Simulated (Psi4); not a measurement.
Run report: SiH$_{3}$SO, single-point calculation

System: SiH$_{3}$SO, multiplicity 2, SMILES O[SiH2][S].
Method: revB3LYP/jun-cc-pVTZ, UKS (Psi4 1.11).

The geometry comes from this level: PBE0-D4/def2-TZVP.

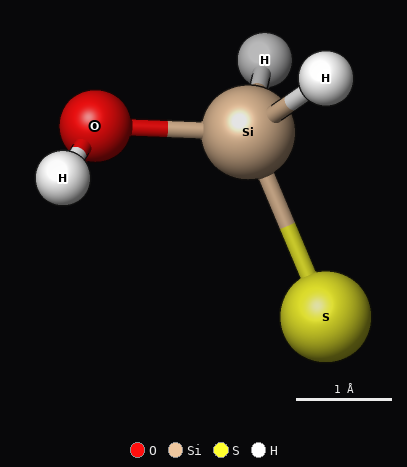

The structure as given in the input (ball-and-stick view, seen at a tilt). Bond lengths as drawn: H–O 0.96 Å, H–Si 1.48 to 1.49 Å, O–Si 1.64 Å and S–Si 2.11 Å.

**The input (job.json)**
```
{
 "schema_name": "qcschema_input",
 "schema_version": 1,
 "molecule": {
  "schema_name": "qcschema_molecule",
  "schema_version": 2,
  "symbols": ["O", "Si", "S", "H", "H", "H"],
  "geometry": [-0.95657936, -2.36744889, 0.13530439, 0.50512379, 0.35640235, 0.33561536, -1.63140056, 3.55098436, -0.75607942, -1.83360126, -2.7448272, -1.40444446, 2.70986726, 0.52609975, -1.40992466, 1.2861476, 0.55784715, 3.01203447],
  "molecular_charge": 0,
  "molecular_multiplicity": 2,
  "fix_symmetry": "c1"
 },
 "driver": "energy",
 "model": {
  "method": "revb3lyp",
  "basis": "jun-cc-pVTZ"
 },
 "keywords": {
  "reference": "uks",
  "scf_type": "mem_df",
  "dft_nuclear_scheme": "treutler"
 }
}
```

Machine: 1 thread of Intel Xeon @ 2.50GHz (Skylake/Cascade Lake), 192 GiB of memory available, shared host.

Run as:
```bash
psi4 --qcschema job.json -n 1 --memory 1600MB
```

**What the program printed**
```
Psi4 1.11 release

   => Loading Basis Set <=

    Name: JUN-CC-PVTZ
    Role: ORBITAL
    Keyword: BASIS

         ---------------------------------------------------------
                                   SCF
                              UKS Reference
                        1 Threads,   1525 MiB Core
         ---------------------------------------------------------

  ==> Geometry <==

    Molecular point group: c1
    Full point group: C1

    Geometry (in Bohr), charge = 0, multiplicity = 2:

       Center              X                  Y                   Z               Mass
    ------------   -----------------  -----------------  -----------------  -----------------
         O           -0.308862423222    -3.430702344290     0.292591403166    15.994914619570
         SI           1.152840726778    -0.706851104290     0.492902373166    27.976926534650
         S           -0.983683623222     2.487730905710    -0.598792406834    31.972071174400
         H           -1.185884323222    -3.808080654290    -1.247157446834     1.007825032230
         H            3.357584196778    -0.537153704290    -1.252637646834     1.007825032230
         H            1.933864536778    -0.505406304290     3.169321483166     1.007825032230

  Running in c1 symmetry.

  Rotational constants: A =      0.70278  B =      0.13065  C =      0.11526 [cm^-1]
  Rotational constants: A =  21068.80081  B =   3916.85911  C =   3455.35933 [MHz]
  Nuclear repulsion =  143.416104003592295

  Charge       = 0
  Multiplicity = 2
  Electrons    = 41
  Nalpha       = 21
  Nbeta        = 20

  ==> Algorithm <==

  SCF Algorithm Type is MEM_DF.
  DIIS enabled.
  MOM disabled.
  Fractional occupation disabled.
  Guess Type is SAD.
  Energy threshold   = 1.00e-06
  Density threshold  = 1.00e-06
  Integral threshold = 1.00e-12

  ==> Primary Basis <==

  Basis Set: JUN-CC-PVTZ
    Blend: JUN-CC-PVTZ
    Number of shells: 61
    Number of basis functions: 167
    Number of Cartesian functions: 188
    Spherical Harmonics?: true
    Max angular momentum: 3

  ==> DFT Potential <==

   => LibXC <=

    Version 7.1.2

   => Composite Functional: REVB3LYP <=

    revB3LYP Hyb-GGA Exchange-Correlation Functional

    Deriv               =              1
    GGA                 =           TRUE
    Meta                =          FALSE

    Exchange Hybrid     =           TRUE
    MP2 Hybrid          =          FALSE

   => Exchange Functionals <=

    0.1300   Slater exchange
    0.6700         Becke 88

   => Exact (HF) Exchange <=

    0.2000               HF

   => Correlation Functionals <=

    0.1600   Vosko, Wilk & Nusair (VWN5_RPA)
    0.8400   Lee, Yang & Parr

   => LibXC Density Thresholds  <==

    XC_HYB_GGA_XC_REVB3LYP:  1.00E-15

   => Molecular Quadrature <=

    Radial Scheme          =       TREUTLER
    Pruning Scheme         =           NONE
    Nuclear Scheme         =       TREUTLER

    Blocking Scheme        =         OCTREE
    BS radius alpha        =              1
    Pruning alpha          =              1
    Radial Points          =             75
    Spherical Points       =            302
    Total Points           =         132001
    Total Blocks           =           1058
    Max Points             =            253
    Max Functions          =            167
    Weights Tolerance      =       1.00E-15

   => Loading Basis Set <=

    Name: (JUN-CC-PVTZ AUX)
    Role: JKFIT
    Keyword: DF_BASIS_SCF

  ==> Integral Setup <==

  DFHelper Memory: AOs need 0.103 GiB; user supplied 0.570 GiB.
  SCF_SUBTYPE=INCORE selected. In-core MEM_DF algorithm will be used.
  Using in-core AOs.

  ==> MemDFJK: Density-Fitted J/K Matrices <==

    J tasked:                   Yes
    K tasked:                   Yes
    wK tasked:                   No
    Memory [MiB]:               584
    Algorithm:                 Core
    Schwarz Cutoff:           1E-12
    Mask sparsity (%):       0.0000
    Fitting Condition:        1E-10

   => Auxiliary Basis Set <=

  Basis Set: (JUN-CC-PVTZ AUX)
    Blend: JUN-CC-PVTZ-JKFIT
    Number of shells: 141
    Number of basis functions: 459
    Number of Cartesian functions: 551
    Spherical Harmonics?: true
    Max angular momentum: 4

  Cached 100.0% of DFT collocation blocks in 0.547 [GiB].

  Minimum eigenvalue in the overlap matrix is 4.3848361842E-04.
  Reciprocal condition number of the overlap matrix is 5.7598867668E-05.
    Using symmetric orthogonalization.

  ==> Pre-Iterations <==

  SCF Guess: Superposition of Atomic Densities via on-the-fly atomic UHF (no occupation information).

   -------------------------
    Irrep   Nso     Nmo
   -------------------------
     A        167     167
   -------------------------
    Total     167     167
   -------------------------

  ==> Iterations <==

                           Total Energy        Delta E     RMS |[F,P]|

   @DF-UKS iter SAD:  -764.05277655660689   -7.64053e+02   0.00000e+00
   @DF-UKS iter   1:  -764.31702431003873   -2.64248e-01   4.82982e-03 ADIIS/DIIS
   @DF-UKS iter   2:  -763.12388948442765    1.19313e+00   9.84163e-03 ADIIS/DIIS
   @DF-UKS iter   3:  -764.48455423964845   -1.36066e+00   1.95626e-03 ADIIS/DIIS
   @DF-UKS iter   4:  -764.54587655610101   -6.13223e-02   5.48258e-04 ADIIS/DIIS
   @DF-UKS iter   5:  -764.54944959332875   -3.57304e-03   2.18111e-04 ADIIS/DIIS
   @DF-UKS iter   6:  -764.55027007569413   -8.20482e-04   6.01155e-05 DIIS
   @DF-UKS iter   7:  -764.55033599763567   -6.59219e-05   1.54292e-05 DIIS
   @DF-UKS iter   8:  -764.55034829647639   -1.22988e-05   8.19196e-06 DIIS
   @DF-UKS iter   9:  -764.55035662590274   -8.32943e-06   5.59861e-06 DIIS
   @DF-UKS iter  10:  -764.55036599659104   -9.37069e-06   4.79731e-06 DIIS
   @DF-UKS iter  11:  -764.55038424151223   -1.82449e-05   3.24526e-06 DIIS
   @DF-UKS iter  12:  -764.55039276145317   -8.51994e-06   1.49990e-06 DIIS
   @DF-UKS iter  13:  -764.55039363981552   -8.78362e-07   5.56225e-07 DIIS
  Energy and wave function converged.

  ==> Post-Iterations <==

   Electrons on quadrature grid:
      Nalpha   =   21.0000013217 ; deviation = 1.322e-06
      Nbeta    =   20.0000020696 ; deviation = 2.070e-06
      Ntotal   =   41.0000033913 ; deviation = 3.391e-06

   @Spin Contamination Metric:   3.978931819E-03
   @S^2 Expected:                7.500000000E-01
   @S^2 Observed:                7.539789318E-01
   @S   Expected:                5.000000000E-01
   @S   Observed:                5.000000000E-01

    Orbital Energies [Eh]
    ---------------------

    Alpha Occupied:

       1A    -88.888722     2A    -66.156650     3A    -19.137959
       4A     -7.959256     5A     -5.931867     6A     -5.919359
       7A     -5.915219     8A     -5.315604     9A     -3.676398
      10A     -3.675352    11A     -3.674286    12A     -1.024493
      13A     -0.729874    14A     -0.577478    15A     -0.476421
      16A     -0.406260    17A     -0.395917    18A     -0.355483
      19A     -0.327376    20A     -0.307037    21A     -0.281812

    Alpha Virtual:

      22A     -0.019895    23A      0.000675    24A      0.007035
      25A      0.021952    26A      0.030635    27A      0.042285
      28A      0.052657    29A      0.058018    30A      0.065178
      31A      0.068033    32A      0.081669    33A      0.101330
      34A      0.114358    35A      0.126026    36A      0.137666
      37A      0.149861    38A      0.157705    39A      0.163332
      40A      0.167602    41A      0.189275    42A      0.200731
      43A      0.205267    44A      0.214113    45A      0.229446
      46A      0.254123    47A      0.260180    48A      0.269273
      49A      0.285818    50A      0.343297    51A      0.365611
      52A      0.375990    53A      0.395733    54A      0.398427
      55A      0.420893    56A      0.432751    57A      0.471164
      58A      0.511696    59A      0.525815    60A      0.532545
      61A      0.546178    62A      0.556996    63A      0.564929
      64A      0.584167    65A      0.606671    66A      0.622524
      67A      0.631422    68A      0.644130    69A      0.676679
      70A      0.680137    71A      0.714491    72A      0.733509
      73A      0.746866    74A      0.810533    75A      0.860778
      76A      0.903222    77A      0.947177    78A      0.959803
      79A      1.005268    80A      1.040438    81A      1.074008
      82A      1.083928    83A      1.103323    84A      1.118268
      85A      1.138911    86A      1.177936    87A      1.205704
      88A      1.293046    89A      1.326305    90A      1.339256
      91A      1.350413    92A      1.374399    93A      1.379923
      94A      1.412890    95A      1.431177    96A      1.490152
      97A      1.504725    98A      1.612587    99A      1.626477
     100A      1.640032   101A      1.689475   102A      1.726029
     103A      1.732817   104A      1.762480   105A      1.777141
     106A      1.811147   107A      1.821534   108A      1.849186
     109A      1.910805   110A      1.959803   111A      1.985968
     112A      2.039018   113A      2.070300   114A      2.111852
     115A      2.179860   116A      2.230475   117A      2.297165
     118A      2.318994   119A      2.407136   120A      2.431061
     121A      2.513061   122A      2.936259   123A      2.974183
     124A      3.050738   125A      3.179145   126A      3.252006
     127A      3.298007   128A      3.310605   129A      3.361291
     130A      3.395370   131A      3.434541   132A      3.536406
     133A      3.598658   134A      3.642490   135A      3.670844
     136A      3.686956   137A      3.786460   138A      3.865184
     139A      3.893041   140A      3.908084   141A      3.934759
     142A      3.998686   143A      4.059348   144A      4.077157
     145A      4.138510   146A      4.183302   147A      4.263498
     148A      4.279317   149A      4.424107   150A      4.583823
     151A      4.607328   152A      4.671082   153A      5.118678
     154A      5.294032   155A      5.303116   156A      5.474272
     157A      5.510950   158A      5.856020   159A      6.535752
     160A      6.570853   161A      6.618214   162A      6.636535
     163A      6.707283   164A      6.759111   165A      7.125766
     166A      7.458569   167A     11.943027

    Beta Occupied:

       1A    -88.883575     2A    -66.156809     3A    -19.138058
       4A     -7.954013     5A     -5.916223     6A     -5.914775
       7A     -5.912033     8A     -5.315795     9A     -3.676675
      10A     -3.675526    11A     -3.674481    12A     -1.024665
      13A     -0.693880    14A     -0.573897    15A     -0.469987
      16A     -0.403770    17A     -0.390069    18A     -0.344849
      19A     -0.318003    20A     -0.270038

    Beta Virtual:

      21A     -0.184316    22A     -0.019287    23A      0.002653
      24A      0.008159    25A      0.022537    26A      0.031377
      27A      0.043729    28A      0.056402    29A      0.062219
      30A      0.066056    31A      0.074000    32A      0.084058
      33A      0.106511    34A      0.116386    35A      0.127560
      36A      0.141437    37A      0.153846    38A      0.158802
      39A      0.168192    40A      0.173353    41A      0.190145
      42A      0.204325    43A      0.211801    44A      0.219923
      45A      0.232653    46A      0.258103    47A      0.264548
      48A      0.272706    49A      0.288994    50A      0.345833
      51A      0.370040    52A      0.379737    53A      0.398562
      54A      0.399918    55A      0.423386    56A      0.433125
      57A      0.490461    58A      0.518373    59A      0.532708
      60A      0.538375    61A      0.556654    62A      0.570604
      63A      0.583800    64A      0.588410    65A      0.621255
      66A      0.633949    67A      0.639797    68A      0.650552
      69A      0.681663    70A      0.684043    71A      0.716785
      72A      0.738089    73A      0.749492    74A      0.812482
      75A      0.864095    76A      0.906364    77A      0.951108
      78A      0.963408    79A      1.009118    80A      1.043349
      81A      1.075690    82A      1.085985    83A      1.104842
      84A      1.119090    85A      1.140970    86A      1.182469
      87A      1.209543    88A      1.295412    89A      1.330982
      90A      1.341841    91A      1.351758    92A      1.378057
      93A      1.382529    94A      1.415670    95A      1.432732
      96A      1.492559    97A      1.506762    98A      1.622095
      99A      1.661290   100A      1.679537   101A      1.706229
     102A      1.755339   103A      1.764019   104A      1.782489
     105A      1.788767   106A      1.821372   107A      1.843952
     108A      1.859883   109A      1.914501   110A      1.972500
     111A      2.015002   112A      2.044971   113A      2.080052
     114A      2.115382   115A      2.192135   116A      2.243509
     117A      2.301876   118A      2.322997   119A      2.410755
     120A      2.435198   121A      2.518443   122A      2.938203
     123A      2.977760   124A      3.051121   125A      3.181620
     126A      3.256570   127A      3.300522   128A      3.315136
     129A      3.364342   130A      3.396934   131A      3.438536
     132A      3.541654   133A      3.603367   134A      3.647499
     135A      3.674505   136A      3.689390   137A      3.789295
     138A      3.869794   139A      3.894855   140A      3.910199
     141A      3.937722   142A      4.004440   143A      4.063626
     144A      4.081181   145A      4.144369   146A      4.183813
     147A      4.266998   148A      4.281528   149A      4.426217
     150A      4.593832   151A      4.609991   152A      4.676355
     153A      5.118946   154A      5.294008   155A      5.303224
     156A      5.474195   157A      5.511167   158A      5.857023
     159A      6.535573   160A      6.570770   161A      6.618013
     162A      6.636327   163A      6.707115   164A      6.759015
     165A      7.125698   166A      7.458477   167A     11.942933

    Final Occupation by Irrep:
              A
    DOCC [    20 ]
    SOCC [     1 ]
    NA   [    21 ]
    NB   [    20 ]

  @DF-UKS Final Energy:  -764.55039363981552

   => Energetics <=

    Nuclear Repulsion Energy =            143.4161040035922952
    One-Electron Energy =               -1342.0458526242396147
    Two-Electron Energy =                 479.2207952086298519
    DFT Exchange-Correlation Energy =     -45.1414402277981210
    Empirical Dispersion Energy =           0.0000000000000000
    VV10 Nonlocal Energy =                  0.0000000000000000
    Total Energy =                       -764.5503936398155247

  UHF NO Occupations:
  HONO-2 :   19  A 1.9997336
  HONO-1 :   20  A 1.9987249
  HONO-0 :   21  A 1.0000000
  LUNO+0 :   22  A 0.0012751
  LUNO+1 :   23  A 0.0002664
  LUNO+2 :   24  A 0.0002327
  LUNO+3 :   25  A 0.0001867

Computation Completed

Properties will be evaluated at   0.000000,   0.000000,   0.000000 [a0]

Properties computed using the SCF density matrix

 Multipole Moments:

 ------------------------------------------------------------------------------------
     Multipole            Electronic (a.u.)      Nuclear  (a.u.)        Total (a.u.)
 ------------------------------------------------------------------------------------

 L = 1.  Multiply by 2.5417464519 to convert [e a0] to [Debye]
 Dipole X            :         -1.9691935            2.0354972            0.0663038
 Dipole Y            :          2.1475427           -2.3884804           -0.2409377
 Dipole Z            :         -0.6536355            0.3302123           -0.3234232
 Magnitude           :                                                    0.4087171

 ------------------------------------------------------------------------------------

	total time  =         31 seconds =       0.52 minutes

    Psi4 run time: 0:00:31.35
```

**File result.json**
```
{
 "driver": "energy",
 "model": {
  "method": "revb3lyp",
  "basis": "jun-cc-pVTZ"
 },
 "success": true,
 "return_result": -764.5503936398155,
 "properties": {
  "calcinfo_nbasis": 167,
  "calcinfo_nmo": 167,
  "calcinfo_nalpha": 21,
  "calcinfo_nbeta": 20,
  "calcinfo_natom": 6,
  "nuclear_repulsion_energy": 143.4161040035923,
  "return_energy": -764.5503936398155,
  "scf_one_electron_energy": -1342.0458526242396,
  "scf_two_electron_energy": 479.22079520862985,
  "scf_xc_energy": -45.14144022779812,
  "scf_dipole_moment": [0.06630375409853562, -0.24093767943283284, -0.32342317517501207],
  "scf_total_energy": -764.5503936398155,
  "scf_iterations": 13
 }
}
```

**Results in brief**

```csv
quantity,value
outcome,converged
total energy,−764.550394 hartree
basis functions,167
⟨S²⟩,0.754
dipole moment,1.04 D
wall time,34 s
peak memory,0.95 GiB
```

**Remarks**

Settings noted for this run: dft_nuclear_scheme set to treutler.
